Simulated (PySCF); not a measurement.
# Run report: C4H11Si, EPR calculation

System: C4H11Si, multiplicity 2.
Method: UKS B3LYP, pcH-1 on C H Si, non-relativistic, mean-field spin-orbit, GIAO (PySCF 2.14.0).

It belongs to a series of runs on one base structure; here: X = H replaced by C2H5.

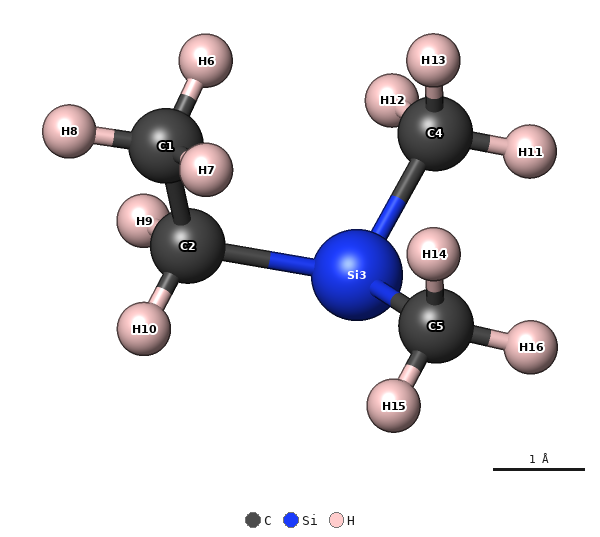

**Figure 1.** The input geometry (ball-and-stick view, seen at a tilt; atoms are numbered from 1 in the order of the input). Bond lengths as drawn: C–C 1.53 Å, C–H 1.09 Å and C–Si 1.91 to 1.92 Å.

### Input file
```
{"job": {"kind": "epr", "basis": "pcH-1"}, "charge": 0, "multiplicity": 2}
C      1.844539     0.079627     0.525187
C      1.240391    -0.249361    -0.838473
Si    -0.674602    -0.187232    -0.821736
C     -1.393518    -1.462410     0.402728
C     -1.302675     1.554795    -0.360573
H      1.507492    -0.630054     1.278166
H      1.559213     1.080589     0.842835
H      2.932518     0.036595     0.484082
H      1.577945    -1.240581    -1.145004
H      1.629422     0.453910    -1.576327
H     -2.478556    -1.474084     0.365430
H     -1.045285    -2.467949     0.187094
H     -1.104380    -1.223611     1.425416
H     -1.007223     1.816878     0.654567
H     -0.906768     2.315256    -1.026730
H     -2.386111     1.606576    -0.408072
```

The first line tells a small driver script what to run in PySCF; the rest is the geometry in Å.

Run on 1 CPU thread, shared host.

Run as:
```bash
OMP_NUM_THREADS=1 python <driver script> task.json out
```

### The program's output
```
UKS, coarse grid
  cycle   1  E = -448.46008136  |g| = 4.32e-01
  cycle   2  E = -448.40936749  |g| = 5.30e-01
  cycle   3  E = -448.55344643  |g| = 2.82e-02
  cycle   4  E = -448.55375533  |g| = 1.53e-02
  cycle   5  E = -448.55386908  |g| = 5.22e-03
  cycle   6  E = -448.55388292  |g| = 9.34e-04
  cycle   7  E = -448.55388335  |g| = 3.51e-04
UKS, final grid
  cycle   1  E = -448.55393796  |g| = 4.09e-04
  cycle   2  E = -448.55393792  |g| = 5.19e-04
  cycle   3  E = -448.55393804  |g| = 3.18e-05
  cycle   4  E = -448.55393804  |g| = 1.40e-05
E = -448.55393804 Eh   <S^2> = 0.7512 (exact 0.7500)
g shifts (ppm)      1          2          3
  rmc          -140       -140       -140
  gc              1         81         86
  oz_so         -70       1692       1746
  total        -209       1633       1692
hyperfine (MHz)  atom isotope    a_iso     a_fc   dipolar eigenvalues
    0   13C      26.62      26.63     -2.63     -2.53      5.16
    1   13C      32.96      32.94     -4.43     -4.43      8.86
    2  29Si    -471.70    -472.67   -166.34     83.01     83.32
    3   13C      31.46      31.44     -3.98     -3.75      7.73
    4   13C      31.47      31.45     -3.98     -3.75      7.73
    5    1H      -0.34      -0.34     -2.63     -0.80      3.43
    6    1H      -0.34      -0.34     -2.63     -0.80      3.43
    7    1H      16.99      16.99     -1.93     -0.69      2.62
    8    1H      -0.14      -0.15     -4.48     -2.41      6.89
    9    1H      -0.10      -0.10     -4.48     -2.41      6.90
   10    1H       3.27       3.27     -4.34     -2.59      6.93
   11    1H       0.58       0.58     -4.20     -2.45      6.64
   12    1H      54.71      54.71     -3.80     -0.17      3.98
   13    1H      54.70      54.70     -3.80     -0.17      3.98
   14    1H       0.70       0.70     -4.20     -2.45      6.66
   15    1H       3.10       3.10     -4.33     -2.58      6.92
```

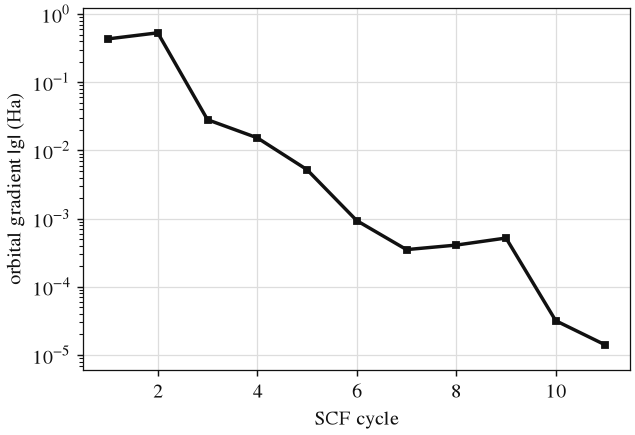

**Figure 2.** Convergence of the self-consistent field: orbital gradient |g| against the SCF cycle. All cycles printed in the log are drawn one after another.

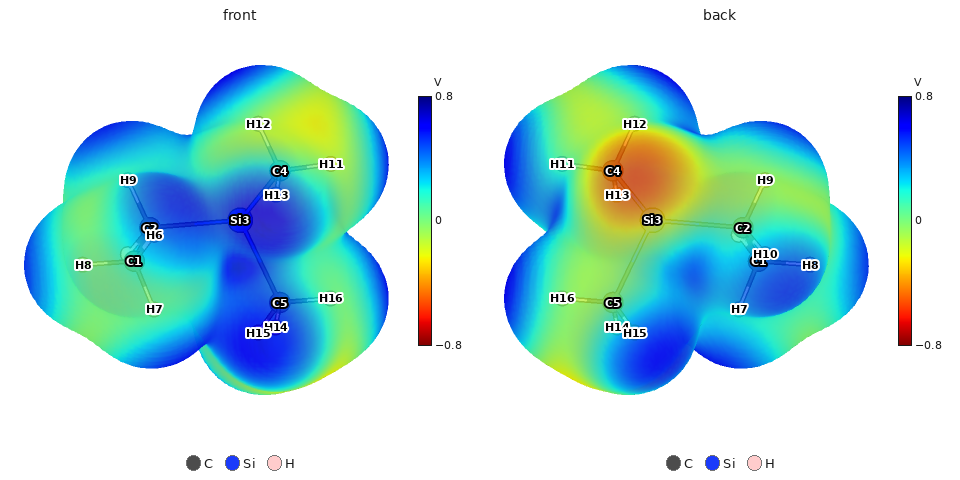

**Figure 3.** The molecular electrostatic potential painted on the density surface at 0.002 e/bohr³, seen at a tilt and from behind; red is negative and blue positive. A positive charge is drawn to the negative regions and a negative charge to the positive ones.

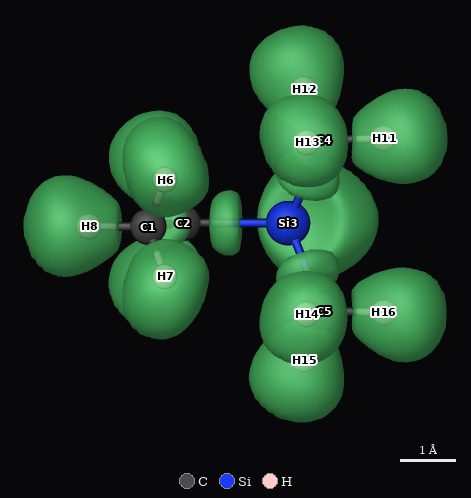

**Figure 4.** Isosurface of the ELF at 0.8 (green), seen face on. Only the valence region is drawn (cores and ρ < 0.01 e/Å³ removed).

### Key numbers

- outcome: converged
- total energy: −448.553938 hartree
- ⟨S²⟩: 0.751
- isotropic g: 2.0034
- wall time: 49 s
- peak memory: 0.87 GiB

Hardware: one thread of Arm Neoverse V2. The machine was shared with other jobs.
